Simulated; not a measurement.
# WGe₂N₄ bilayer: how its atoms lie

WGe₂N₄ bilayer; a = 2.997 Å in the plane. The picture shows the structure after relaxing cell and atoms with PBE with D3(BJ) dispersion.

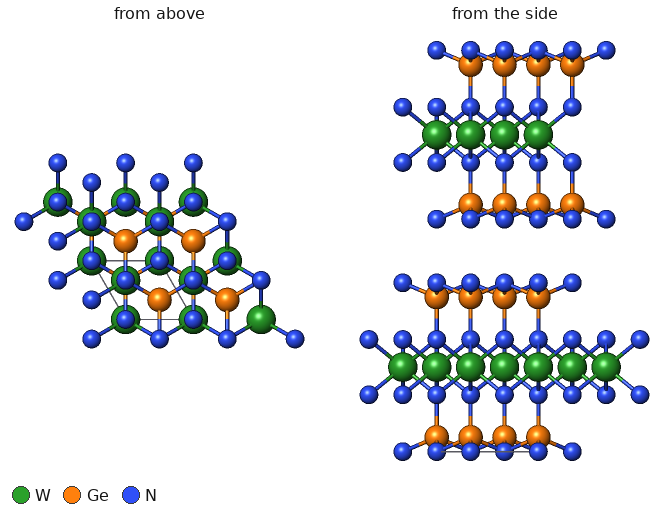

Two layers lie on one another. The gap between them, from the highest nuclei of one to the lowest of the next, measures 2.82 Å, and no bonds cross it. The closest atoms on its two sides are 3.31 Å apart. Each W has six N neighbours, 2.12 Å away, at the corners of a trigonal prism. Each Ge has four N neighbours, 1.84–1.88 Å away, at the corners of a tetrahedron. Seen from above, the lower neighbours of W hide right under the upper ones, as in any trigonal prism that stands upright.

Cost of the run (cell relaxation, PBE-D3(BJ), Ge2WN4, 14 atoms, k-mesh 12×12×1, cutoff 420 eV): 76 s of wall time on 8 threads of Intel Xeon Platinum 8581C at 2.10GHz (Emerald Rapids), shared host.
